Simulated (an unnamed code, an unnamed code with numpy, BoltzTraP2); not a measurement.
# Carriers in SnCl2 (invented, CdI2 type), part 3 of 4

Wanted: the gap, valleys, effective masses and constant-relaxation-time transport of SnCl2 (invented, CdI2 type).

unnamed code; DFT PBEsol, scalar-relativistic, plane waves, PAW.

So far, gap on the ground-state mesh (eV): step 2 (a first look on a coarse mesh) 2.25; step 3 (relaxing the structure, k-mesh 9×9×4) 2.04; step 5 (tighter thresholds) 2.04. The relaxed cell has a = 4.204, c = 6.195 Å (conventional setting).

## (6) Bands over the whole zone

A mesh of 18×18×10 points at fixed density shows where the extrema lie and feeds the interpolation.

input.yaml reads:

```yaml
crystal:
  lattice:
    - [4.2040021471, 0.0, 0.0]
    - [-2.1020010735, 3.640772657, 0.0]
    - [0.0, 0.0, 6.1948275746]
  atoms:
    - { symbol: Sn, position: [0.0, 0.0, 0.0] }
    - { symbol: Cl, position: [0.3333333333, 0.6666666667, 0.2400596273] }
    - { symbol: Cl, position: [0.6666666667, 0.3333333333, 0.7599403727] }
kpoints:
  mp_grid: { grid: [9, 9, 6] }
  band_path:
    path:
      - [[0.0, 0.0, 0.0], [0.5, 0.0, 0.0], [0.33333333, 0.33333333, 0.0], [0.0, 0.0, 0.0], [0.0, 0.0, 0.5], [0.5, 0.0, 0.5], [0.33333333, 0.33333333, 0.5], [0.0, 0.0, 0.5]]
      - [[0.5, 0.0, 0.5], [0.5, 0.0, 0.0]]
      - [[0.33333333, 0.33333333, 0.5], [0.33333333, 0.33333333, 0.0]]
    npoints: 8
hamiltonian:
  xc: pbesol
scf:
  occupations: { method: gaussian, width: 0.01 }
  n_extra_bands: 9
output:
  eigenvalues: true
  boltztrap: { nscf_kmesh: [18, 18, 10] }
checkpoint:
  read: start.run
  write: ck
  compress: false
  write_wavefunctions: false
  write_every: 100000
```

Launch:

```bash
dft run input.yaml --threads 2 --pin off --max-ram 5120MiB --backend cpu --events-out ev --progress --plain --runs-dir out
```

Numbers of over 12 decimals in the logs are rounded to 6 here.

What it wrote:

```text
Warning: checkpoint.read: basis.xc_grid differs: saved 2, current 1 (points along each axis for each point of the dense box; where the key is left out runs that use forces, runs that use the stress, dielectric runs by a finite field, finite-displacement phonons, runs of phonons.displacement_patterns under a GGA or a meta-GGA, phonons by method: dfpt, dielectric runs by the response, runs on support functions, runs on [...]
[...]
Crystal: 3 atoms, lattice volume = 94.817 Å³
Basis set: ecut = 420 eV, 1851 PW (Γ)
Bands: 23, of which v1, the nominal top of the filled ones, is band 14 counted from 1 (13 counted from 0)
Symmetry: 12 space group operations
[...]
k-points: 62 of 486
[...]
SCF iter   3: F=-8074.199873 eV  HF=-8074.199873 eV  |F-HF|=1.71e-10  |Δ(HF+E_count)|=  3.04e-10  Δρ=7.57e-7  dr2=2.42e-10  ethr=2.72e-12  ⟨swp⟩=1.0  Hψ=3559  notcnv=0
SCF 1 converged in 3 iterations: F = -8074.199873 eV  dr2 = 2.42e-10
[...]
NSCF: frozen V_eff on 75 k-points
[...]
SCF converged after 3 iterations
Free energy (F): -8074.199873 eV
[...]
Internal energy: -8074.199873 eV  (E = F + TS)
E sigma→0 (E₀):  -8074.199873 eV
Fermi energy:    3.946574 eV
[...]
--- Band table (eV; the first three rows and the last of 62) ---
  k-point 0: bands = [... 10 lower, 0.6529, 0.6529, 1.2326, 1.6779, 5.1467, 6.8858, 6.8858, 10.0577, ... 5 higher]
  k-point 1: bands = [... 10 lower, 0.6776, 0.6776, 0.9787, 1.9354, 5.1042, 6.8611, 6.8611, 10.2083, ... 5 higher]
  k-point 2: bands = [... 10 lower, 0.6831, 0.7080, 0.7080, 2.2408, 5.0141, 6.8128, 6.8128, 10.6413, ... 5 higher]
  k-point 61: bands = [... 10 lower, -0.4211, 1.0170, 1.0170, 2.9271, 7.0226, 7.0226, 7.4284, 11.2195, ... 5 higher]
```

Run time: 9.8 s. Hardware: 2 threads of Intel Xeon Platinum 8488C (Sapphire Rapids), shared host; peak memory 0.63 GiB; 19 s of CPU time.

The electronic bands at the labelled points (eV, zero at the Fermi level of the run; v1 is the highest filled band, c1 the lowest empty one):

| point | v4 | v3 | v2 | v1 | c1 | c2 | c3 | c4 |
| --- | --- | --- | --- | --- | --- | --- | --- | --- |
| Γ | -3.29 | -3.29 | -2.71 | -2.27 | 1.20 | 2.94 | 2.94 | 6.11 |
| M | -3.94 | -3.11 | -3.09 | -1.47 | 2.04 | 3.58 | 3.93 | 5.21 |
| K | -4.17 | -3.31 | -3.31 | -1.23 | 3.44 | 3.44 | 3.59 | 6.03 |
| Γ | -3.29 | -3.29 | -2.71 | -2.27 | 1.20 | 2.94 | 2.94 | 6.11 |
| A | -3.38 | -3.23 | -3.23 | -1.58 | 1.02 | 2.84 | 2.84 | 7.21 |
| L | -3.59 | -3.24 | -3.09 | -1.55 | 2.13 | 3.71 | 3.75 | 5.82 |
| H | -4.37 | -2.93 | -2.93 | -1.02 | 3.08 | 3.08 | 3.48 | 7.27 |
| A | -3.38 | -3.23 | -3.23 | -1.58 | 1.02 | 2.84 | 2.84 | 7.21 |
| jump to L | -3.59 | -3.24 | -3.09 | -1.55 | 2.13 | 3.71 | 3.75 | 5.82 |
| M | -3.94 | -3.11 | -3.09 | -1.47 | 2.04 | 3.58 | 3.93 | 5.21 |
| jump to H | -4.37 | -2.93 | -2.93 | -1.02 | 3.08 | 3.08 | 3.48 | 7.27 |
| K | -4.17 | -3.31 | -3.31 | -1.23 | 3.44 | 3.44 | 3.59 | 6.03 |

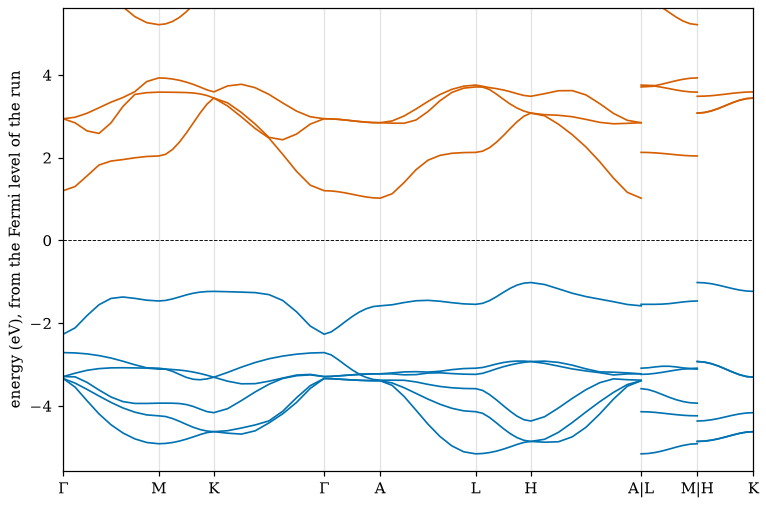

Electronic bands along the path; lines of filled and empty bands in two colours.

The path shows an indirect gap of 2.04 eV (valence top at H, conduction bottom at A). The least direct gap is 2.60 eV.

## (7) Curvature at the band edges

Central differences along 13 directions give the curvature at each extremum. Two step lengths are used, which the caption names.

input.yaml, the sections that differ from step 6:

```yaml
kpoints:
  mp_grid: { grid: [9, 9, 6] }
output:
  eigenvalues: true
  eigenstates:
    kpoints:
      - [0.0, 0.0, -0.5]
      - [0.005352702, -0.002676351, -0.5]
      - [0.0, 0.004635576, -0.5]
      - [0.0, 0.0, -0.492112501]
      - [0.003784932, 0.001385381, -0.5]
      - [0.003784932, -0.005170313, -0.5]
      - [0.003784932, -0.001892466, -0.494422696]
      - [0.003784932, -0.001892466, -0.505577304]
      [... 98 more points cut here ...]
# crystal, hamiltonian, scf, checkpoint: as in step 6
```

What it wrote:

```text
[...]
Crystal: 3 atoms, lattice volume = 94.817 Å³
Basis set: ecut = 420 eV, 1851 PW (Γ)
Bands: 23, of which v1, the nominal top of the filled ones, is band 14 counted from 1 (13 counted from 0)
Symmetry: 12 space group operations
[...]
k-points: 62 of 486
[...]
SCF iter   3: F=-8074.199873 eV  HF=-8074.199873 eV  |F-HF|=1.71e-10  |Δ(HF+E_count)|=  3.04e-10  Δρ=7.57e-7  dr2=2.42e-10  ethr=2.72e-12  ⟨swp⟩=1.0  Hψ=3559  notcnv=0
SCF 1 converged in 3 iterations: F = -8074.199873 eV  dr2 = 2.42e-10
[...]
SCF converged after 3 iterations
Free energy (F): -8074.199873 eV
[...]
Internal energy: -8074.199873 eV  (E = F + TS)
E sigma→0 (E₀):  -8074.199873 eV
Fermi energy:    3.946574 eV
[...]
--- Band table (eV; the first three rows and the last of 62) ---
  k-point 0: bands = [... 10 lower, 0.6529, 0.6529, 1.2326, 1.6779, 5.1467, 6.8858, 6.8858, 10.0577, ... 5 higher]
  k-point 1: bands = [... 10 lower, 0.6776, 0.6776, 0.9787, 1.9354, 5.1042, 6.8611, 6.8611, 10.2083, ... 5 higher]
  k-point 2: bands = [... 10 lower, 0.6831, 0.7080, 0.7080, 2.2408, 5.0141, 6.8128, 6.8128, 10.6413, ... 5 higher]
  k-point 61: bands = [... 10 lower, -0.4211, 1.0170, 1.0170, 2.9271, 7.0226, 7.0226, 7.4284, 11.2195, ... 5 higher]
```

The job ended after 4.2 s (2 threads; peak memory 0.46 GiB).

This step gave:

| Quantity | Value |
| --- | --- |
| gap | 2.039 eV |
| least direct gap at the extrema | 2.603 eV |

Principal masses from central differences at 0.008 and 0.03 1/Å; none where several bands meet, where no mass tensor could be fitted or where the gap at the point is too small for a parabola. Band extrema:

| band | point | k1 | k2 | k3 | valleys in the zone | degeneracy | E - E_VBM (eV) | direct gap there (eV) | m1 (m_e) | m2 (m_e) | m3 (m_e) | DOS mass of one valley (m_e) | conductivity mass (m_e) | non-parabolicity (1/eV) |
| --- | --- | --- | --- | --- | --- | --- | --- | --- | --- | --- | --- | --- | --- | --- |
| conduction | A | 0 | 0 | -0.5 | 1 | 1 | 2.039 | 2.603 | 0.398 | 0.398 | 2.03 | 0.685 | 0.543 | - |
| valence | H | 0.3333 | 0.3333 | -0.5 | 2 | 1 | 0 | 4.096 | 1.02 | 1.02 | 1.96 | 1.27 | 1.21 | - |

Cartesian directions of the cell. Directional masses, by row:

| band | point | branch from the edge | offset from the edge (eV) | m along 100 (m_e) | m along 010 (m_e) | m along 001 (m_e) | m along 110 (m_e) | m along 101 (m_e) | m along 011 (m_e) | m along 111 (m_e) |
| --- | --- | --- | --- | --- | --- | --- | --- | --- | --- | --- |
| conduction | A | 1 | 0 | 0.398 | 0.398 | 2.02 | 0.398 | 0.666 | 0.666 | 0.543 |
| valence | H | 1 | 0 | 1.02 | 1.02 | 1.96 | 1.02 | 1.34 | 1.34 | 1.21 |

Band alignment, in eV, zero at the valence-band maximum:

|  | energy (eV) |
| --- | --- |
| conduction A | 2.04 |
| valence H | 0.00 |

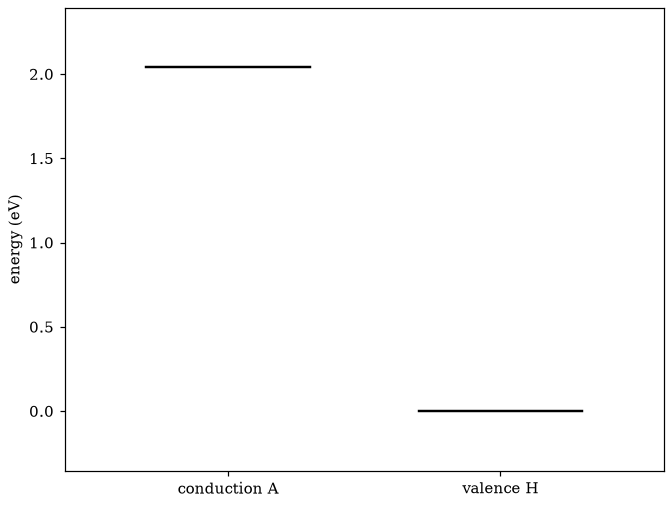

Band alignment.

The refined gap is 2.039 eV, within a few meV of the value on the ground-state mesh.

## (8) Transport from the interpolated bands

The bands are interpolated by star functions and summed on a fine mesh. With rigid bands and one relaxation time τ, the Seebeck coefficient is free of τ and the conductivities scale with it.

This step: DFT PBEsol, scalar-relativistic, plane waves, PAW (unnamed code with numpy post-processing).

This step gave:

```yaml
hole_density_of_states_mass_at_300_k: 2.23 m_e, all valleys
electron_density_of_states_mass_at_300_k: 0.716 m_e, all valleys; rough where light
gap_used: 2.039 eV
```

Rigid bands, constant relaxation time; rows that the mesh does not resolve are left out; y agrees with x. Transport, by row, the first 40 of 48 rows:

| T (K) | doping (cm^-3, + holes) | mu - E_VBM (eV) | S x (uV/K) | S z (uV/K) | sigma/tau x (1/(Ω m s)) | sigma/tau z (1/(Ω m s)) | kappa_e/tau x (W/(m K s)) | kappa_e/tau z (W/(m K s)) | S² sigma/tau x (W/(m K² s)) | S² sigma/tau z (W/(m K² s)) | R_H, B along z (cm³/C) | Lorenz number (1e-8 V²/K²) | conductivity mass (m_e) | minority/majority carriers | mean S with tau ~ 1/DOS (uV/K) |
| --- | --- | --- | --- | --- | --- | --- | --- | --- | --- | --- | --- | --- | --- | --- | --- |
| 300 | -1.00e21 | 2.442 | -19.6 | -7.6 | 5.13e19 | 1.82e18 | 3.64e14 | 1.36e13 | 1.98e10 | 1.05e8 | -0.00613 | 2.37 | 0.81 | 7.80e-43 | -11.6 |
| 300 | -3.00e20 | 2.23 | -61.2 | -17.5 | 1.82e19 | 1.53e18 | 1.23e14 | 9.58e12 | 6.82e10 | 4.66e8 | -0.0207 | 2.25 | 0.67 | 9.70e-39 | -36.2 |
| 300 | -1.00e20 | 2.135 | -105.5 | -75.8 | 6.39e18 | 8.66e17 | 4.31e13 | 4.68e12 | 7.12e10 | 4.97e9 | -0.0624 | 2.22 | 0.619 | 1.10e-36 | -59 |
| 300 | -3.00e19 | 2.073 | -178.4 | -157.3 | 1.98e18 | 3.12e17 | 1.24e13 | 1.56e12 | 6.31e10 | 7.73e9 | -0.208 | 2.05 | 0.593 | 4.20e-35 | -126.4 |
| 300 | -1.00e19 | 2.034 | -262.1 | -243.3 | 6.69e17 | 1.10e17 | 4.00e12 | 5.28e11 | 4.60e10 | 6.51e9 | -0.624 | 1.97 | 0.584 | 5.70e-34 | -206.8 |
| 300 | -3.00e18 | 1.999 | -361.7 | -343.7 | 2.02e17 | 3.36e16 | 1.19e12 | 1.59e11 | 2.64e10 | 3.97e9 | -2.08 | 1.93 | 0.581 | 7.40e-33 | -304.8 |
| 300 | -1.00e18 | 1.969 | -455.2 | -437.4 | 6.73e16 | 1.13e16 | 3.94e11 | 5.29e10 | 1.39e10 | 2.15e9 | -6.24 | 1.92 | 0.58 | 7.00e-32 | -397.7 |
| 300 | -1.00e17 | 1.909 | -653.1 | -635.4 | 6.73e15 | 1.13e15 | 3.93e10 | 5.29e9 | 2.87e9 | 4.56e8 | -62.4 | 1.92 | 0.579 | 7.10e-30 | -595.3 |
| 300 | 1.00e17 | 0.174 | 798.1 | 782 | 2.39e15 | 1.10e15 | 1.39e10 | 5.08e9 | 1.52e9 | 6.70e8 | 57.3 | 1.87 | 1.44 | 7.10e-30 | 732.7 |
| 300 | 1.00e18 | 0.1144 | 599.8 | 583.7 | 2.39e16 | 1.09e16 | 1.39e11 | 5.08e10 | 8.59e9 | 3.73e9 | 5.73 | 1.87 | 1.44 | 7.10e-32 | 534.4 |
| 300 | 3.00e18 | 0.0858 | 505.4 | 489.2 | 7.16e16 | 3.28e16 | 4.18e11 | 1.52e11 | 1.83e10 | 7.85e9 | 1.91 | 1.87 | 1.44 | 7.80e-33 | 440 |
| 300 | 1.00e19 | 0.0539 | 402.5 | 386.2 | 2.38e17 | 1.09e17 | 1.40e12 | 5.07e11 | 3.86e10 | 1.62e10 | 0.572 | 1.88 | 1.44 | 6.80e-34 | 337.3 |
| 300 | 3.00e19 | 0.0236 | 310.3 | 293.6 | 7.10e17 | 3.22e17 | 4.21e12 | 1.52e12 | 6.84e10 | 2.78e10 | 0.19 | 1.9 | 1.46 | 7.10e-35 | 245.5 |
| 300 | 1.00e20 | -0.014 | 214.8 | 196.4 | 2.32e18 | 1.03e18 | 1.42e13 | 4.97e12 | 1.07e11 | 3.96e10 | 0.0559 | 1.96 | 1.49 | 4.90e-36 | 150.8 |
| 300 | 3.00e20 | -0.0587 | 140.6 | 117.2 | 6.57e18 | 2.73e18 | 4.30e13 | 1.39e13 | 1.30e11 | 3.75e10 | 0.0178 | 2.1 | 1.6 | 2.90e-37 | 76.1 |
| 300 | 1.00e21 | -0.1295 | 87.5 | 46.1 | 1.87e19 | 6.16e18 | 1.35e14 | 3.37e13 | 1.43e11 | 1.31e10 | 0.00449 | 2.31 | 1.94 | 5.70e-39 | 13 |
| 600 | -1.00e21 | 2.438 | -39.7 | -20 | 5.01e19 | 1.86e18 | 6.57e14 | 2.99e13 | 7.91e10 | 7.42e8 | -0.00613 | 2.19 | 0.828 | 1.00e-21 | -23.6 |
| 600 | -3.00e20 | 2.217 | -106.4 | -49.3 | 1.77e19 | 1.34e18 | 2.09e14 | 1.35e13 | 2.00e11 | 3.24e9 | -0.0207 | 1.96 | 0.691 | 2.50e-19 | -72.1 |
| 600 | -1.00e20 | 2.108 | -178.3 | -126.3 | 6.18e18 | 6.73e17 | 7.23e13 | 5.38e12 | 1.96e11 | 1.07e10 | -0.0624 | 1.92 | 0.649 | 6.10e-18 | -123.2 |
| 600 | -3.00e19 | 2.025 | -269.6 | -223 | 1.89e18 | 2.36e17 | 2.18e13 | 1.73e12 | 1.38e11 | 1.17e10 | -0.208 | 1.88 | 0.631 | 1.00e-16 | -207.9 |
| 600 | -1.00e19 | 1.961 | -360.2 | -315.4 | 6.35e17 | 8.22e16 | 7.27e12 | 5.87e11 | 8.24e10 | 8.18e9 | -0.625 | 1.86 | 0.625 | 1.10e-15 | -296.5 |
| 600 | -3.00e18 | 1.897 | -462.4 | -418.3 | 1.91e17 | 2.51e16 | 2.18e12 | 1.77e11 | 4.09e10 | 4.38e9 | -2.08 | 1.86 | 0.623 | 1.20e-14 | -398.1 |
| 600 | -1.00e18 | 1.839 | -556.7 | -512.7 | 6.38e16 | 8.39e15 | 7.26e11 | 5.92e10 | 1.98e10 | 2.21e9 | -6.25 | 1.85 | 0.622 | 1.10e-13 | -492.1 |
| 600 | -1.00e17 | 1.72 | -754.9 | -711 | 6.38e15 | 8.41e14 | 7.26e10 | 5.93e9 | 3.63e9 | 4.25e8 | -62.5 | 1.85 | 0.622 | 1.10e-11 | -690.3 |
| 600 | 1.00e17 | 0.4164 | 918.4 | 876.6 | 1.89e15 | 6.85e14 | 2.16e10 | 5.72e9 | 1.60e9 | 5.27e8 | 51.3 | 1.82 | 1.89 | 1.10e-11 | 827.4 |
| 600 | 1.00e18 | 0.2973 | 720 | 678.2 | 1.89e16 | 6.85e15 | 2.16e11 | 5.71e10 | 9.81e9 | 3.15e9 | 5.13 | 1.82 | 1.89 | 1.10e-13 | 629 |
| 600 | 3.00e18 | 0.2404 | 625.4 | 583.6 | 5.68e16 | 2.05e16 | 6.48e11 | 1.71e11 | 2.22e10 | 6.99e9 | 1.71 | 1.83 | 1.89 | 1.20e-14 | 534.4 |
| 600 | 1.00e19 | 0.1778 | 522 | 480.2 | 1.89e17 | 6.82e16 | 2.16e12 | 5.71e11 | 5.15e10 | 1.57e10 | 0.512 | 1.83 | 1.9 | 1.10e-15 | 430.9 |
| 600 | 3.00e19 | 0.1202 | 428.3 | 386.2 | 5.64e17 | 2.02e17 | 6.45e12 | 1.71e12 | 1.04e11 | 3.02e10 | 0.17 | 1.83 | 1.91 | 1.20e-16 | 337.1 |
| 600 | 1.00e20 | 0.055 | 328 | 285 | 1.85e18 | 6.52e17 | 2.12e13 | 5.62e12 | 1.99e11 | 5.30e10 | 0.0502 | 1.84 | 1.94 | 1.00e-17 | 236 |
| 600 | 3.00e20 | -0.0095 | 242.1 | 197.3 | 5.34e18 | 1.78e18 | 6.14e13 | 1.63e13 | 3.13e11 | 6.93e10 | 0.016 | 1.86 | 2.04 | 9.90e-19 | 148.5 |
| 600 | 1.00e21 | -0.0929 | 161.9 | 115.4 | 1.59e19 | 4.46e18 | 1.79e14 | 4.93e13 | 4.16e11 | 5.94e10 | 0.0041 | 1.87 | 2.34 | 5.90e-20 | 65.5 |
| 900 | -1.00e21 | 2.43 | -59.7 | -49.8 | 4.83e19 | 1.92e18 | 8.81e14 | 5.59e13 | 1.72e11 | 4.78e9 | -0.00612 | 2.05 | 0.859 | 1.90e-14 | -34.2 |
| 900 | -3.00e20 | 2.196 | -139.4 | -82.2 | 1.70e19 | 1.15e18 | 2.70e14 | 1.72e13 | 3.30e11 | 7.77e9 | -0.0208 | 1.76 | 0.723 | 1.30e-12 | -102 |
| 900 | -1.00e20 | 2.067 | -222.5 | -164 | 5.91e18 | 5.27e17 | 9.17e13 | 5.99e12 | 2.93e11 | 1.42e10 | -0.0625 | 1.7 | 0.685 | 2.00e-11 | -171 |
| 900 | -3.00e19 | 1.957 | -320.6 | -263.6 | 1.80e18 | 1.79e17 | 2.78e13 | 1.84e12 | 1.85e11 | 1.24e10 | -0.209 | 1.68 | 0.67 | 2.80e-10 | -263.3 |
| 900 | -1.00e19 | 1.867 | -413.5 | -357.1 | 6.04e17 | 6.18e16 | 9.28e12 | 6.17e11 | 1.03e11 | 7.88e9 | -0.626 | 1.68 | 0.666 | 2.70e-9 | -354.5 |
| 900 | -3.00e18 | 1.772 | -516.5 | -460.5 | 1.82e17 | 1.88e16 | 2.79e12 | 1.86e11 | 4.84e10 | 3.98e9 | -2.09 | 1.67 | 0.664 | 3.00e-8 | -457 |
| 900 | -1.00e18 | 1.686 | -611 | -555 | 6.06e16 | 6.28e15 | 9.29e11 | 6.19e10 | 2.26e10 | 1.93e9 | -6.26 | 1.67 | 0.664 | 2.80e-7 | -551.3 |
| 900 | -1.00e17 | 1.507 | -809.3 | -753.3 | 6.06e15 | 6.29e14 | 9.31e10 | 6.26e9 | 3.97e9 | 3.57e8 | -62.6 | 1.68 | 0.663 | 2.80e-5 | -749.6 |

Mean of the diagonal. Seebeck coefficient against p-type doping:

| p-type doping (cm^-3) | 300 K (μV/K) | 600 K (μV/K) | 900 K (μV/K) |
| --- | --- | --- | --- |
| 1.0e17 | 793 | 904 | 971 |
| 1.0e18 | 594 | 706 | 773 |
| 3.0e18 | 500 | 612 | 678 |
| 1.0e19 | 397 | 508 | 574 |
| 3.0e19 | 305 | 414 | 480 |
| 1.0e20 | 209 | 314 | 378 |
| 3.0e20 | 133 | 227 | 287 |
| 1.0e21 | 73.7 | 146 | 194 |

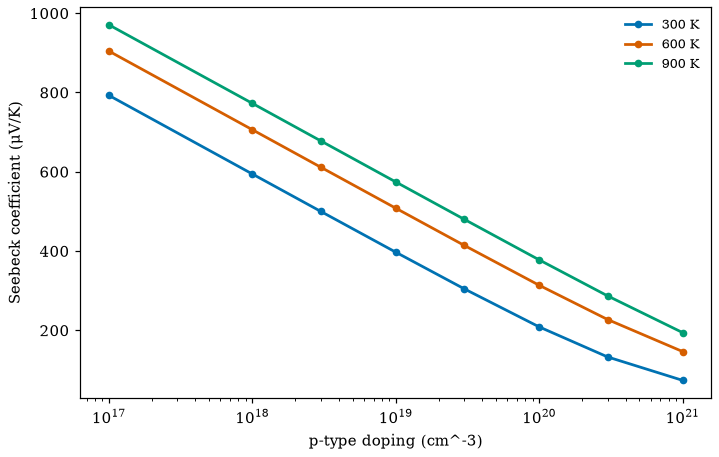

Seebeck coefficient, plotted against p-type doping.

The density of states has structure finer than the step of the table below, so its rows give means over 0.5 eV, whole bins alone (the curve runs from -1.5 to 3.52 eV). Peaks (eV: height): -0.28: 5.61, 3.18: 2.85.

The density of states by energy, zero at the valence-band maximum; means over each step:

| energy (eV) | density of states (states/eV/cell) |
| --- | --- |
| -1.0 | 0.103 |
| -0.5 | 3.06 |
| 0.0 | 0.840 |
| 0.5 | 0 |
| 1.0 | 0 |
| 1.5 | 0 |
| 2.0 | 0.0663 |
| 2.5 | 0.389 |
| 3.0 | 1.68 |

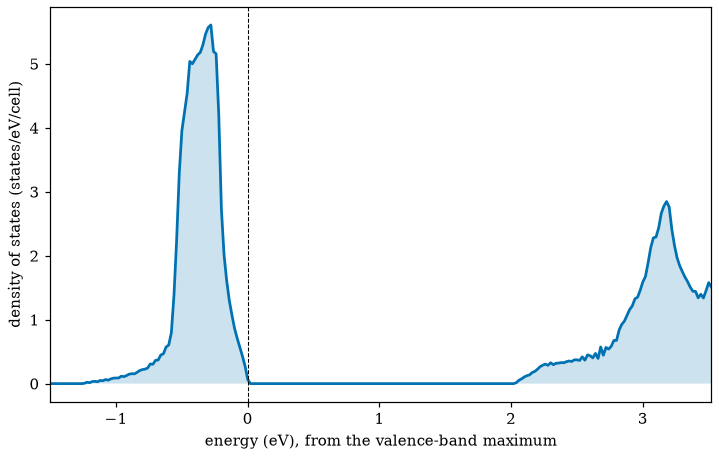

Density of states against energy.

Settings: bands on 18×18×10 points, 1868 star functions (5 a point), sums on 96×96×55; no shift of the gap.

The thermal density-of-states mass of electrons, 0.72 mₑ, agrees with 0.69 mₑ from the curvature and the valley count.

[end of part 3 of 4]

[Launcher and loader lines and one remark on files are left out of these logs.]

[Logs are printed without paths, hosts, clocks, repeated set-up lines and the standing remarks that a program may print on its own settings, such as how far it seeks lower states.]

[Hosts, paths, dates, database ids (printed as entryN), source tags and the programs' standing remarks are cut or masked in the printed files.]
